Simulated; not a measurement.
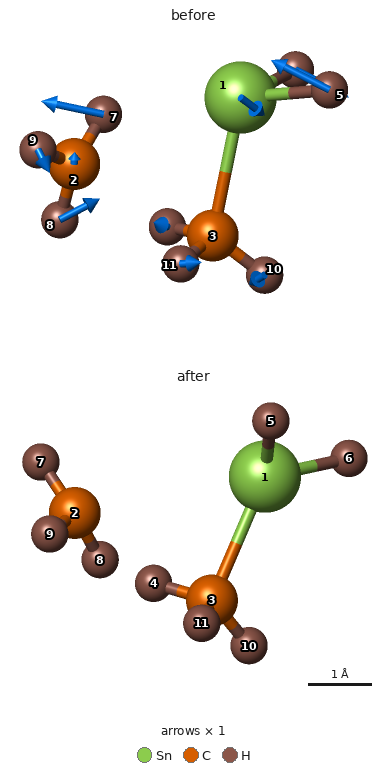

The structure of C2H8Sn before (top) and after (bottom) a constrained relaxation, at one scale. The blue arrows give the displacements, at their true length.

Style: ball-and-stick. Shown at a tilt.

The reaction that was planned forms C2–H4 and breaks Sn1–C2, C3–H4 (atoms numbered from 1 in input order).

All numbers below come from RKS PBE0-D4/def2-SVP. Settings: held fixed: the distance between atoms 2 (C) and 4 (H), the distance between atoms 1 (Sn) and 2 (C), the distance between atoms 3 (C) and 4 (H), counting from 1; force threshold 0.04 eV/Å; at most 150 steps.

**What changed between the two?**

H5 moves most after the best rigid fit: 1.06 Å. Largest moves by element: H 1.06 Å, Sn 0.63 Å, C 0.20 Å. Near-neighbour distances that change, for instance: Sn1–C3 2.289 → 2.169 Å, Sn1–H5 1.806 → 1.716 Å, Sn1–H6 1.801 → 1.716 Å, C2–H7 1.071 → 1.093 Å. Among the angles between lasting bonds that change: C3–Sn1–H6 102.7° → 118.8°, H5–Sn1–H6 95.8° → 111.7°, C3–Sn1–H5 107.8° → 118.7°. After 13 geometry steps the energy has fallen by 20.7 kcal/mol. Largest force component left free by the constraints: 1.4 eV/Å at the start, 0.0075 eV/Å at the end. Cost: 2.2 min on 4 threads of Intel Xeon @ 2.50GHz (shared host).
